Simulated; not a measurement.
**Sc2V: a trial structure relaxed**

Aim: relax Sc2V from this start, cadmium chloride type (R-3m, No. 166), and see where it ends.

Program: an electronic-structure code. Level of theory: DFT PBE, scalar-relativistic, plane waves, PAW. These are calculated values, not measurements.

## Step 1: The structure to begin with

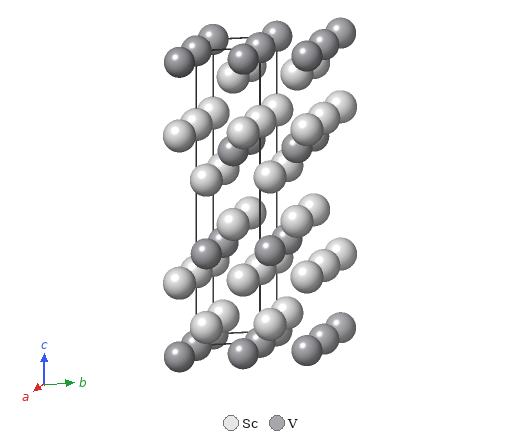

Start, viewed slightly off an axis; scandium white, vanadium grey. 2×2×1 cells are drawn. Atoms on the faces are drawn again on the opposite ones. The cell drawn here is the conventional one.

Coordinates:

```cif
data_structure
_symmetry_space_group_name_H-M 'P 1'
_symmetry_Int_Tables_number 1
_cell_length_a 5.5634
_cell_length_b 5.5634
_cell_length_c 5.5634
_cell_angle_alpha 36.030
_cell_angle_beta 36.030
_cell_angle_gamma 36.030
_cell_volume 53.29
loop_
_atom_site_label
_atom_site_type_symbol
_atom_site_fract_x
_atom_site_fract_y
_atom_site_fract_z
_atom_site_occupancy
Sc1 Sc 0.75000 0.75000 0.75000 1
Sc2 Sc 0.25000 0.25000 0.25000 1
V1 V 0.00000 0.00000 0.00000 1
```

## Step 2: Quick check of gap, pressure and forces

Contents of input.yaml:

```yaml
crystal:
  lattice:
    - [1.7205840373, 0.9933796571, 5.1966039402]
    - [-1.7205840373, 0.9933796571, 5.1966039402]
    - [0.0, -1.9867593142, 5.1966039402]
  atoms:
    - { symbol: Sc, position: [0.75, 0.75, 0.75] }
    - { symbol: Sc, position: [0.25, 0.25, 0.25] }
    - { symbol: V, position: [0.0, 0.0, 0.0], spin: 2.0 }
basis:
  ecutwfc: 420
kpoints:
  mp_grid: { grid: [6, 6, 6] }
hamiltonian:
  xc: pbe
scf:
  occupations: { method: gaussian, width: 0.1 }
  lower_state_search: "off"
output:
  forces: true
  stress: true
  eigenvalues: true
  populations: true
magnetization:
  spin_polarized: true
```

Command:

```console
dft run input.yaml --threads 1 --pin off --max-ram 2560MiB --backend cpu --events-out ev --progress --plain --runs-dir out
```

Output (excerpt; [...] marks lines left out):

```text
Warning: RAYON_NUM_THREADS=1 ignored (pool sized by the plan → 1); use --threads N
[...]
Pseudopotentials: kind: paw
Pseudopotential: Sc, paw, valence charge 11, recommended cutoff 420 eV (normal), Sc.paw
Pseudopotential: V, paw, valence charge 13, recommended cutoff 420 eV (normal), V.paw
Functional definition: PBE
[...]
Crystal: 3 atoms, lattice volume = 53.292 Å³
Basis set: ecut = 420 eV, 1037 PW (Γ), FFT grids on a1−a3, a2−a3, a3, exchange–correlation on 48×48×80 points (8 copies of the dense FFT grid, shifted against one another)
Bands: 23, of which v1, the nominal top of the filled ones, is band 18 counted from 1 (17 counted from 0)
Symmetry: 12 space group operations
[...]
E sigma→0 (E₀):  -7180.583254 eV
Entropy (-TS):   -0.014531 eV (-4.844 meV/atom)
Fermi energy:    12.992925 eV
[...]
--- Forces (eV/Å), atoms counted from 1 ---
  atom   1  Sc    -0.00000000     0.00000000     3.59221639
  atom   2  Sc     0.00000000    -0.00000000    -3.59221639
  atom   3  V      0.00000000     0.00000000    -0.00000000
[...]
--- Stress (GPa, compression-positive) ---
       23.326725      -0.000000       0.000000
        0.000000      23.326725       0.000000
       -0.000000       0.000000      28.288422
  P = ⅓ Tr σ = 24.9806 GPa (249.806 kbar)
--- Band table (eV; the first three rows and the last of 64) ---
[... band rows left out ...]
[...]
--- Löwdin populations: 3 sites ---
  site symbol       q [e]    m [muB]
     0     Sc     10.8773     0.1530
     1     Sc     10.8773     0.1530
     2      V     13.0328     1.6979
  spilling = 0.006074 (of n_electrons = 35.000000)
```

Run time: 7.8 s. Hardware: 1 thread of Arm Neoverse V1, shared host; peak memory 0.37 GiB.

Site by site:

```tsv
atom	moment in the atom's sphere (μB)	Löwdin electrons
Sc1	0.14	10.88
Sc2	0.14	10.88
V3	1.38	13.03
```

The Löwdin counts miss 0.21 of the 35 electrons, which the atomic orbitals do not span, so they are no charges.

Read-out: pressure 25.0 GPa, largest force 3.59 eV/Å, gap on this mesh none (metal). Stress or forces are large, so a loose relaxation on a coarse mesh comes first.

(Part 1 of 3 ends here.)
